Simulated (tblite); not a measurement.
## Geometry relaxation, with input and output: C₇H₁₁FSi (part 1 of 4)

- system: C₇H₁₁FSi
- method: GFN2-xTB geometry optimisation, gas phase (tblite 0.8.0)

It belongs to a series of runs on one base structure; here: C replaced by Si.

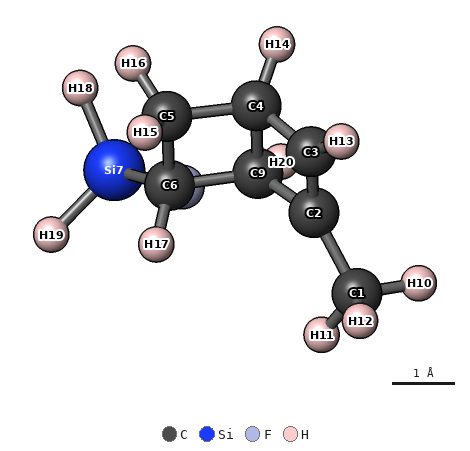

**Figure 1.** The structure as given in the input (ball-and-stick view, seen at a tilt; atoms are numbered from 1 in the order of the input).

Input file:
```
{"job": {"kind": "relax", "xc": "GFN2-xTB", "basis": "xTB"}, "charge": 0, "multiplicity": 1}
C     -2.346600     1.370600     0.504500
C     -1.473500     0.188700     0.212500
C     -1.542200    -1.084000     0.537900
C     -0.309700    -1.381200    -0.152900
C      0.960900    -1.305500     0.607500
C      1.049100     0.139700     0.236900
Si     2.451000     0.631400    -0.885300
F      1.762400     1.417400    -2.201000
C     -0.216300     0.024800    -0.490600
H     -3.127500     1.402400    -0.280000
H     -1.699500     2.279900     0.424300
H     -2.790100     1.327600     1.512800
H     -2.288600    -1.666200     1.104400
H     -0.353400    -2.129600    -0.980000
H      0.930200    -1.512600     1.689800
H      1.766100    -1.878400     0.071100
H      0.928300     0.779200     1.144600
H      3.235400    -0.511600    -1.350000
H      3.265100     1.614400    -0.143400
H     -0.206300     0.303700    -1.566100
```

The first line tells a small driver script what to run in tblite; the rest is the geometry in Å.

Hardware: 1 CPU thread, shared host.

Run as:
```bash
OMP_NUM_THREADS=1 python <driver script> task.json out
```

Log:
```
step      E/eV     max force
  0    -735.43171    4.921
  1    -735.94772    2.164
  2    -736.08213    1.021
  3    -736.14295    0.638
  4    -736.19566    0.548
  5    -736.25451    0.502
  6    -736.28040    0.370
  7    -736.29733    0.262
  8    -736.30805    0.252
  9    -736.31750    0.236
 10    -736.32424    0.159
 11    -736.32887    0.138
 12    -736.33201    0.124
 13    -736.33476    0.114
 14    -736.33746    0.116
 15    -736.33991    0.108
 16    -736.34187    0.107
 17    -736.34342    0.081
 18    -736.34475    0.078
 19    -736.34608    0.071
 20    -736.34744    0.095
 21    -736.34884    0.097
 22    -736.35016    0.098
 23    -736.35131    0.082
 24    -736.35230    0.074
 25    -736.35327    0.066
 26    -736.35431    0.075
 27    -736.35540    0.088
 28    -736.35640    0.067
 29    -736.35721    0.071
 30    -736.35789    0.072
 31    -736.35856    0.072
 32    -736.35922    0.065
 33    -736.35979    0.054
 34    -736.36026    0.049
 35    -736.36069    0.049
 36    -736.36112    0.051
 37    -736.36149    0.040
 38    -736.36179    0.036
 39    -736.36202    0.032
 40    -736.36226    0.038
 41    -736.36258    0.041
 42    -736.36300    0.043
 43    -736.36350    0.050
 44    -736.36400    0.049
 45    -736.36445    0.048
 46    -736.36485    0.047
 47    -736.36528    0.045
 48    -736.36580    0.057
 49    -736.36640    0.064
 50    -736.36702    0.058
 51    -736.36765    0.055
 52    -736.36832    0.064
 53    -736.36903    0.075
 54    -736.36979    0.074
 55    -736.37062    0.068
 56    -736.37156    0.071
 57    -736.37274    0.086
 58    -736.37413    0.096
 59    -736.37495    0.124
 60    -736.37631    0.116
 61    -736.37762    0.064
 62    -736.37878    0.063
 63    -736.38052    0.068
 64    -736.38165    0.068
 65    -736.38255    0.064
 66    -736.38322    0.052
 67    -736.38397    0.063
 68    -736.38457    0.063
 69    -736.38520    0.068
 70    -736.38559    0.066
 71    -736.38596    0.056
 72    -736.38644    0.051
 73    -736.38708    0.047
 74    -736.38771    0.049
 75    -736.38822    0.067
 76    -736.38860    0.073
 77    -736.38913    0.058
 78    -736.38993    0.051
 79    -736.39094    0.063
 80    -736.39150    0.052
 81    -736.39183    0.041
 82    -736.39208    0.045
 83    -736.39239    0.043
 84    -736.39282    0.045
 85    -736.39334    0.056
 86    -736.39380    0.049
 87    -736.39428    0.041
 88    -736.39468    0.039
 89    -736.39505    0.044
 90    -736.39550    0.043
 91    -736.39591    0.046
 92    -736.39632    0.043
 93    -736.39679    0.043
 94    -736.39733    0.043
 95    -736.39785    0.049
 96    -736.39828    0.045
 97    -736.39859    0.039
 98    -736.39882    0.039
 99    -736.39903    0.034
100    -736.39927    0.035
101    -736.39955    0.030
102    -736.39986    0.038
103    -736.40022    0.037
104    -736.40048    0.026
105    -736.40066    0.024
106    -736.40079    0.021
107    -736.40091    0.020
108    -736.40103    0.024
109    -736.40114    0.019
110    -736.40126    0.022
111    -736.40142    0.024
112    -736.40160    0.029
113    -736.40180    0.026
114    -736.40195    0.048
115    -736.40216    0.036
116    -736.40248    0.046
117    -736.40283    0.045
118    -736.40325    0.041
119    -736.40365    0.044
120    -736.40400    0.042
121    -736.40433    0.036
122    -736.40458    0.032
123    -736.40474    0.026
124    -736.40484    0.016
125    -736.40488    0.012
126    -736.40490    0.009
```

Trajectory as extended XYZ (Å, eV, eV/Å), 41 of the 127 frames kept, from step=0 to step=126:
```
20
Properties=species:S:1:pos:R:3:forces:R:3 step=0 energy=-735.43171
C    -2.3466    1.3706    0.5045    0.6560   0.5190  -0.3660
C    -1.4735    0.1887    0.2125   -2.1020   1.9690   1.2770
C    -1.5422   -1.0840    0.5379   -2.3880  -1.2360   1.5990
C    -0.3097   -1.3812   -0.1529   -0.1530  -4.5700  -1.8190
C     0.9609   -1.3055    0.6075    2.2580  -1.5280   0.6690
C     1.0491    0.1397    0.2369    1.4190   1.9950   2.0340
Si    2.4510    0.6314   -0.8853    0.4460   1.2330  -0.6970
F     1.7624    1.4174   -2.2010    0.8360  -0.7520   1.1710
C    -0.2163    0.0248   -0.4906   -0.7900   2.3630  -4.0150
H    -3.1275    1.4024   -0.2800    0.2720   0.2120   0.5840
H    -1.6995    2.2799    0.4243   -0.7350  -0.5250   0.0630
H    -2.7901    1.3276    1.5128    0.1060  -0.0570  -0.5890
H    -2.2886   -1.6662    1.1044    0.6820   0.2670  -0.3430
H    -0.3534   -2.1296   -0.9800    0.0160   0.0850   0.6120
H     0.9302   -1.5126    1.6898    0.1090  -0.2320  -0.5100
H     1.7661   -1.8784    0.0711   -0.5820   0.0400   1.0020
H     0.9283    0.7792    1.1446    0.3570  -0.0560  -0.5560
H     3.2354   -0.5116   -1.3500   -0.1880   0.1890  -0.1930
H     3.2651    1.6144   -0.1434   -0.0950  -0.1070  -0.4280
H    -0.2063    0.3037   -1.5661   -0.1240   0.1910   0.5050
20
Properties=species:S:1:pos:R:3:forces:R:3 step=3 energy=-736.14295
C    -2.3415    1.3901    0.5017    0.0730  -0.0470  -0.0360
C    -1.5080    0.2024    0.2393   -0.1230  -0.0680   0.0810
C    -1.5764   -1.0915    0.5535   -0.2450  -0.1280   0.1130
C    -0.3209   -1.4409   -0.1715   -0.0460  -0.4710  -0.4230
C     0.9960   -1.3225    0.6106   -0.0750  -0.0150  -0.0250
C     1.0701    0.1682    0.2620   -0.1480   0.1730  -0.0430
Si    2.4708    0.6658   -0.8960    0.2060  -0.0760   0.3660
F     1.7929    1.3942   -2.1655    0.2810  -0.0370   0.0440
C    -0.2442    0.0422   -0.5367    0.0130   0.1440  -0.6210
H    -3.1207    1.4146   -0.2599   -0.1000   0.2480   0.1070
H    -1.7200    2.2744    0.4252   -0.0930   0.2400  -0.0060
H    -2.7880    1.3287    1.4903   -0.1280   0.0750  -0.0240
H    -2.2835   -1.6727    1.1102    0.0160  -0.1500   0.1750
H    -0.3552   -2.1610   -0.9860   -0.0510  -0.3050   0.2430
H     0.9360   -1.5277    1.6788    0.0980  -0.2330  -0.1490
H     1.7665   -1.8905    0.1029    0.1980  -0.2660   0.3790
H     0.9390    0.7930    1.1454    0.1680   0.1560  -0.0600
H     3.2256   -0.4999   -1.3588   -0.1370   0.2190  -0.1620
H     3.2681    1.6175   -0.1602    0.2820   0.3140  -0.1460
H    -0.2120    0.3263   -1.5885   -0.1880   0.2270   0.1870
20
Properties=species:S:1:pos:R:3:forces:R:3 step=6 energy=-736.28040
C    -2.3370    1.3965    0.5016   -0.0350  -0.0100   0.0090
C    -1.5188    0.1900    0.2434   -0.0050  -0.1430  -0.1740
C    -1.5938   -1.1100    0.5548    0.1750   0.0400  -0.1200
C    -0.3346   -1.4677   -0.1990    0.0650   0.0360  -0.0130
C     0.9886   -1.3247    0.5965   -0.0460  -0.1910   0.0050
C     1.0518    0.1787    0.2512   -0.0410  -0.1930   0.0280
Si    2.5007    0.6745   -0.8532   -0.1150   0.0190   0.1210
F     1.8448    1.3805   -2.1449    0.1490   0.1140  -0.0770
C    -0.2638    0.0323   -0.5694    0.0240   0.0140   0.0770
H    -3.1315    1.4523   -0.2401   -0.0680   0.0690  -0.0860
H    -1.7390    2.3019    0.4253    0.0340  -0.0290   0.0370
H    -2.8034    1.3401    1.4788   -0.0450   0.0480   0.1520
H    -2.2830   -1.6980    1.1401    0.1680   0.0320  -0.0040
H    -0.3645   -2.2340   -0.9757   -0.0600  -0.0080   0.2570
H     0.9467   -1.5636    1.6592   -0.1920   0.0440  -0.0170
H     1.7931   -1.9270    0.1633   -0.1050   0.1420   0.0160
H     0.9600    0.8217    1.1408   -0.1040  -0.1670  -0.3130
H     3.2075   -0.4710   -1.3857    0.1090  -0.0670  -0.1050
H     3.3104    1.6636   -0.1855    0.2310   0.2240  -0.0150
H    -0.2394    0.3744   -1.6045   -0.1400   0.0240   0.2220
20
Properties=species:S:1:pos:R:3:forces:R:3 step=9 energy=-736.31750
C    -2.3422    1.3956    0.5027   -0.0680  -0.0150   0.0040
C    -1.5267    0.1817    0.2303   -0.0480   0.1110   0.0770
C    -1.5855   -1.1158    0.5474   -0.0530   0.0220   0.0620
C    -0.3327   -1.4723   -0.2057   -0.0480  -0.0180   0.0810
C     0.9792   -1.3388    0.5954    0.0060   0.0620   0.0610
C     1.0459    0.1601    0.2452    0.1150   0.0010  -0.0990
Si    2.5067    0.6807   -0.8333    0.1850   0.0670  -0.1310
F     1.8782    1.3891   -2.1440    0.1130   0.0760   0.0520
C    -0.2665    0.0277   -0.5716   -0.0230  -0.0450  -0.0050
H    -3.1394    1.4705   -0.2409    0.0260   0.0070   0.0250
H    -1.7409    2.3032    0.4299    0.0240  -0.1390   0.0380
H    -2.8099    1.3480    1.4870    0.0560  -0.0170  -0.0590
H    -2.2618   -1.7014    1.1470    0.0970  -0.0210   0.0030
H    -0.3741   -2.2597   -0.9489   -0.0340  -0.0850  -0.0320
H     0.9256   -1.5702    1.6554   -0.1930   0.0140   0.1070
H     1.7934   -1.9265    0.1786    0.0100  -0.0370  -0.0980
H     0.9519    0.8144    1.1124   -0.1350  -0.0260   0.0570
H     3.2118   -0.4644   -1.4017    0.0220   0.0890   0.0520
H     3.3434    1.6959   -0.1981   -0.0420  -0.0830  -0.0980
H    -0.2615    0.3928   -1.5900   -0.0090   0.0360  -0.0960
20
Properties=species:S:1:pos:R:3:forces:R:3 step=13 energy=-736.33476
C    -2.3493    1.3923    0.5031    0.0550  -0.0020   0.0090
C    -1.5293    0.1840    0.2325    0.0400  -0.0710  -0.0120
C    -1.5855   -1.1128    0.5526    0.0450  -0.0230   0.0230
C    -0.3381   -1.4773   -0.2029    0.0090   0.0290  -0.0390
C     0.9752   -1.3404    0.6004   -0.0410   0.0090  -0.0500
C     1.0525    0.1566    0.2320   -0.0840   0.0180   0.0260
Si    2.5270    0.6887   -0.8371   -0.1110  -0.0190   0.0160
F     1.9119    1.4118   -2.1420    0.0350   0.0910  -0.0310
C    -0.2695    0.0231   -0.5787   -0.0100   0.0050  -0.0260
H    -3.1432    1.4805   -0.2402    0.0100  -0.0190   0.0070
H    -1.7345    2.2868    0.4381    0.0470   0.0300   0.0090
H    -2.8090    1.3474    1.4879   -0.0260  -0.0440   0.0130
H    -2.2416   -1.7102    1.1573   -0.0280  -0.0140   0.0710
H    -0.3850   -2.2801   -0.9349   -0.0220   0.0390   0.0220
H     0.8866   -1.5682    1.6641    0.0010   0.0610  -0.0830
H     1.7886   -1.9312    0.1771   -0.0790  -0.0160   0.0760
H     0.9289    0.8049    1.1026    0.0020   0.0140  -0.0080
H     3.2239   -0.4523   -1.4038    0.0950  -0.0390  -0.0030
H     3.3590    1.7041   -0.2163    0.0450   0.0120   0.0200
H    -0.2738    0.4031   -1.5948    0.0160  -0.0600  -0.0410
20
Properties=species:S:1:pos:R:3:forces:R:3 step=16 energy=-736.34187
C    -2.3444    1.3890    0.5050    0.0050   0.0090   0.0330
C    -1.5257    0.1794    0.2346   -0.1000  -0.0070  -0.0380
C    -1.5826   -1.1159    0.5621    0.0190  -0.0110  -0.0280
C    -0.3418   -1.4772   -0.2067   -0.0130  -0.0080   0.0080
C     0.9673   -1.3361    0.5962   -0.0280  -0.0010  -0.0120
C     1.0451    0.1613    0.2263   -0.0070  -0.0540  -0.0290
Si    2.5258    0.6897   -0.8400    0.0010   0.0290  -0.0070
F     1.9340    1.4384   -2.1446    0.0230   0.0050   0.0300
C    -0.2735    0.0212   -0.5888   -0.0640  -0.0280   0.0400
H    -3.1415    1.4814   -0.2375    0.0850  -0.0190   0.0200
H    -1.7236    2.2813    0.4441   -0.0100   0.0030   0.0190
H    -2.8109    1.3388    1.4879    0.0210  -0.0200  -0.0100
H    -2.2355   -1.7166    1.1739    0.0650   0.0840  -0.0030
H    -0.3939   -2.2853   -0.9288   -0.0110  -0.0090  -0.0460
H     0.8661   -1.5571    1.6585    0.0250   0.0490  -0.0110
H     1.7758   -1.9391    0.1862    0.0030   0.0070   0.0360
H     0.9167    0.8041    1.1009    0.0180   0.0310  -0.0580
H     3.2436   -0.4486   -1.4019   -0.0100   0.0400   0.0290
H     3.3694    1.7042   -0.2236   -0.0110  -0.0440   0.0260
H    -0.2758    0.3976   -1.6070   -0.0120  -0.0560   0.0020
20
Properties=species:S:1:pos:R:3:forces:R:3 step=19 energy=-736.34608
C    -2.3400    1.3877    0.5100   -0.0070  -0.0110  -0.0010
C    -1.5334    0.1749    0.2304    0.0560   0.0280  -0.0040
C    -1.5799   -1.1182    0.5640   -0.0650   0.0160  -0.0150
C    -0.3460   -1.4797   -0.2098   -0.0180  -0.0410  -0.0160
C     0.9599   -1.3346    0.5925    0.0310  -0.0050   0.0250
C     1.0388    0.1595    0.2186    0.0040   0.0340  -0.0530
Si    2.5242    0.6926   -0.8411    0.0250  -0.0070   0.0140
F     1.9497    1.4558   -2.1433   -0.0130  -0.0020   0.0030
C    -0.2828    0.0174   -0.5927    0.0300  -0.0150  -0.0630
H    -3.1307    1.4803   -0.2348   -0.0140   0.0320  -0.0350
H    -1.7178    2.2788    0.4508    0.0020  -0.0100   0.0370
H    -2.8101    1.3311    1.4889    0.0060   0.0010   0.0420
H    -2.2247   -1.7109    1.1857   -0.0120  -0.0110   0.0570
H    -0.4007   -2.2887   -0.9309    0.0000  -0.0080  -0.0390
H     0.8571   -1.5436    1.6548   -0.0020   0.0150   0.0660
H     1.7691   -1.9429    0.1964    0.0510  -0.0040  -0.0180
H     0.9124    0.8073    1.0905    0.0110   0.0100  -0.0550
H     3.2541   -0.4412   -1.3969   -0.0350   0.0290   0.0170
H     3.3747    1.6990   -0.2229   -0.0160  -0.0250   0.0580
H    -0.2794    0.3860   -1.6132   -0.0350  -0.0230  -0.0190
20
Properties=species:S:1:pos:R:3:forces:R:3 step=22 energy=-736.35016
C    -2.3368    1.3854    0.5156    0.0000   0.0020  -0.0210
C    -1.5345    0.1732    0.2254    0.0540  -0.0260   0.0270
C    -1.5850   -1.1189    0.5626    0.0310  -0.0200   0.0050
C    -0.3527   -1.4872   -0.2139    0.0300   0.0180   0.0140
C     0.9558   -1.3334    0.5916   -0.0060  -0.0030  -0.0050
C     1.0328    0.1593    0.2023    0.0040  -0.0380   0.0130
Si    2.5255    0.6966   -0.8408   -0.0240   0.0120  -0.0030
F     1.9646    1.4731   -2.1402   -0.0250  -0.0010  -0.0110
C    -0.2893    0.0089   -0.6044    0.0260  -0.0180  -0.0230
H    -3.1202    1.4845   -0.2362   -0.0430   0.0500   0.0040
H    -1.7118    2.2749    0.4646    0.0110   0.0010   0.0390
H    -2.8075    1.3226    1.4950    0.0020  -0.0020  -0.0150
H    -2.2144   -1.7047    1.2069   -0.0330  -0.0060   0.0160
H    -0.4078   -2.2942   -0.9399    0.0150   0.0120   0.0410
H     0.8484   -1.5261    1.6593    0.0050   0.0070  -0.0320
H     1.7695   -1.9465    0.2059   -0.0160   0.0400   0.0070
H     0.9095    0.8137    1.0697   -0.0270   0.0060  -0.0360
H     3.2601   -0.4299   -1.3897    0.0150  -0.0670  -0.0420
H     3.3780    1.6895   -0.2110    0.0090   0.0280   0.0940
H    -0.2893    0.3700   -1.6259   -0.0310   0.0050  -0.0710
20
Properties=species:S:1:pos:R:3:forces:R:3 step=25 energy=-736.35327
C    -2.3343    1.3834    0.5167    0.0200   0.0000   0.0010
C    -1.5295    0.1706    0.2247   -0.0600   0.0010  -0.0270
C    -1.5853   -1.1214    0.5633    0.0480   0.0150   0.0420
C    -0.3539   -1.4915   -0.2151    0.0010   0.0030   0.0070
C     0.9529   -1.3324    0.5911   -0.0010   0.0280  -0.0170
C     1.0303    0.1560    0.1909    0.0050   0.0290  -0.0240
Si    2.5264    0.6999   -0.8416    0.0580  -0.0120  -0.0170
F     1.9700    1.4839   -2.1392   -0.0020  -0.0110   0.0190
C    -0.2906    0.0014   -0.6164   -0.0390   0.0120   0.0120
H    -3.1178    1.4943   -0.2363    0.0260   0.0190   0.0480
H    -1.7063    2.2718    0.4798    0.0080  -0.0010   0.0080
H    -2.8051    1.3162    1.4969   -0.0060  -0.0200  -0.0490
H    -2.2110   -1.6999    1.2220    0.0210   0.0270  -0.0530
H    -0.4098   -2.2968   -0.9412    0.0220  -0.0400   0.0390
H     0.8435   -1.5133    1.6601    0.0040  -0.0150  -0.0220
H     1.7694   -1.9437    0.2118    0.0000   0.0010   0.0010
H     0.9034    0.8190    1.0502   -0.0410   0.0080   0.0060
H     3.2641   -0.4296   -1.3897   -0.0160   0.0000  -0.0270
H     3.3789    1.6844   -0.1887   -0.0430  -0.0230   0.0330
H    -0.3005    0.3581   -1.6421   -0.0050  -0.0200   0.0190
```

Timing: the GFN2-xTB geometry optimisation behind this (20 atoms in its input) took 1.8 s on one thread of Arm Neoverse N1, with a peak memory of 0.18 GiB. The machine was shared with other jobs, which can slow a run.
